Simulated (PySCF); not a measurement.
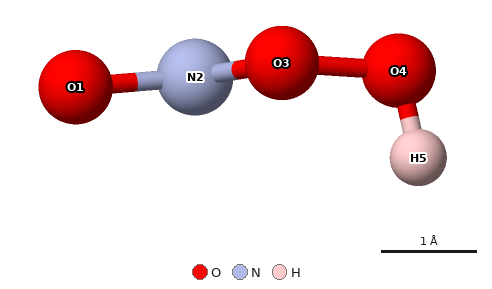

This is the input geometry for a relaxation of NHO3. The picture is a ball-and-stick view, seen from a free direction.

The start comes from MMFF94s. Its atoms were then displaced at random by about 0.03 Å.

Method: PBE0-D3(BJ)/def2-SVP geometry optimisation, gas phase (PySCF 2.14.0, density-fitted response routines).

```xyz
5

O     2.0884   -0.1517   -0.2782
N     0.8473    0.2217   -0.5738
O    -0.1245   -0.5820    0.1231
O    -1.3168   -0.0777   -0.0447
H    -1.4196    0.4793    0.7115
```

Predict the outcome.

O1 moves most after the best rigid fit: 0.14 Å. By element the largest moves are O 0.14 Å, N 0.09 Å, H 0.08 Å. Some distances before and after: O1–N2 1.329 → 1.161 Å, O3–O4 1.305 → 1.393 Å, O4–H5 0.945 → 0.970 Å, N2–O3 1.441 → 1.421 Å. Bond angles that change, for instance: N2–O3–O4 109.8° → 107.2°. Over 7 geometry steps the energy falls by 1.191 eV. The run took 7.9 s on 1 thread of Arm Neoverse V1, on a shared host.

Final geometry:

```xyz
5

O     1.9800   -0.1891   -0.3566
N     0.9117    0.2386   -0.5116
O    -0.0283   -0.5603    0.1928
O    -1.2948   -0.0562   -0.0927
H    -1.4937    0.4565    0.7059
```

After the run, drawn alike:

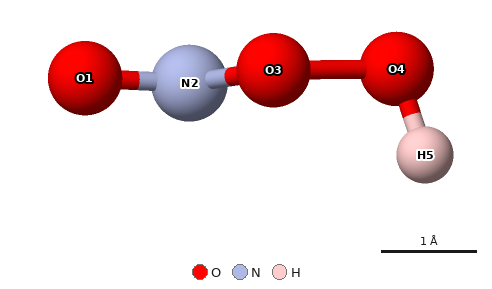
